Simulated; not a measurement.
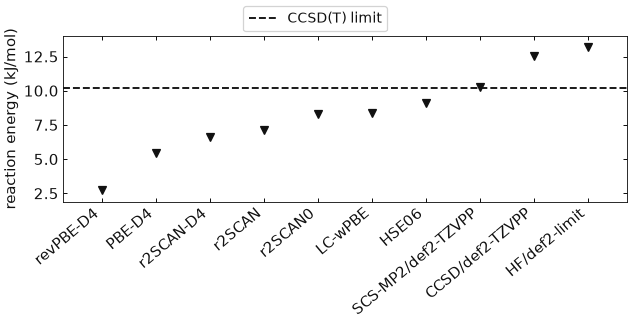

Electronic reaction energy of GeSiH₆S ([SiH3][GeH2][SH]) + PH₃SO (OPS) → SiPH₅SO (OP([SiH3])S) + GeH₄S ([SH][GeH3]) (SMILES in brackets) at several levels (functionals in def2-TZVPP unless a basis is named), isolated molecules at PBE0-D4 triple-zeta geometries, minima by their frequencies, no zero-point or thermal terms. The line is frozen-core CCSD(T) at the basis limit (MP2 extrapolated from triple and quadruple zeta, plus CCSD(T) less MP2 in a smaller set). No dispersion term is added to r2SCAN, r2SCAN0, LC-wPBE and HSE06. The distance of SCS-MP2/def2-TZVPP and CCSD/def2-TZVPP to the limit includes basis error.

What do zero-point energy and temperature add?

Answer. Zero-point change −2.9 kJ/mol; at 298.15 K and 1 bar the CCSD(T) limit plus thermal terms gives an enthalpy of reaction of 7.1 and a free energy of 10.2 kJ/mol (harmonic PBE0-D4 modes, ideal gas).

Give the values.

Answer.
```csv
level,kJ/mol,less CCSD(T) limit
revPBE-D4,2.7,−7.5
PBE-D4,5.5,−4.7
r2SCAN-D4,6.6,−3.6
r2SCAN,7.1,−3.1
r2SCAN0,8.3,−1.9
LC-wPBE,8.4,−1.8
HSE06,9.1,−1.1
SCS-MP2/def2-TZVPP,10.2,0.0
CCSD/def2-TZVPP,12.5,2.3
HF/def2-limit,13.2,3.0
CCSD(T) limit,10.2,0.0
```

Known limits of this run: no scalar relativity up to krypton; outer-core shells are correlated without core-valence functions, which makes the correlated values less sure.
